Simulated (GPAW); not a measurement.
# Eigenchannels: H₂ in line between two In chains

The transmission of H₂ in line between two In chains is taken apart here into eigenchannels, independent ways through the junction (PBE in GPAW, DZP basis). They are numbered by size at each energy, so that one number can stand for different waves at different energies. The atoms stand where they were built, without relaxation. Spin–orbit coupling is left out. Both spins are treated alike.

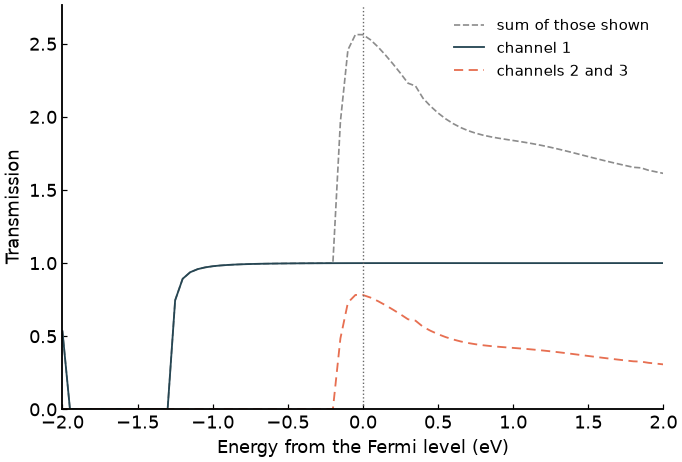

At the Fermi level channel 1, channel 2 and channel 3 pass 1.00, 0.78 and 0.78 of an electron wave for each spin. In this window channel 2 passes more than a tenth only from −0.15 eV on. The leads are straight, evenly spaced chains, which a free chain of such atoms needn't be.

Values given without a source come from calculations.

Cost of the run (GPAW, transmission, PBE, LCAO, In5H, 12 atoms, k-mesh 1×1×3, basis dzp, transverse mesh 1×1): 2 min of wall time on 1 thread of AMD EPYC 7R43 (Zen 3), shared host.
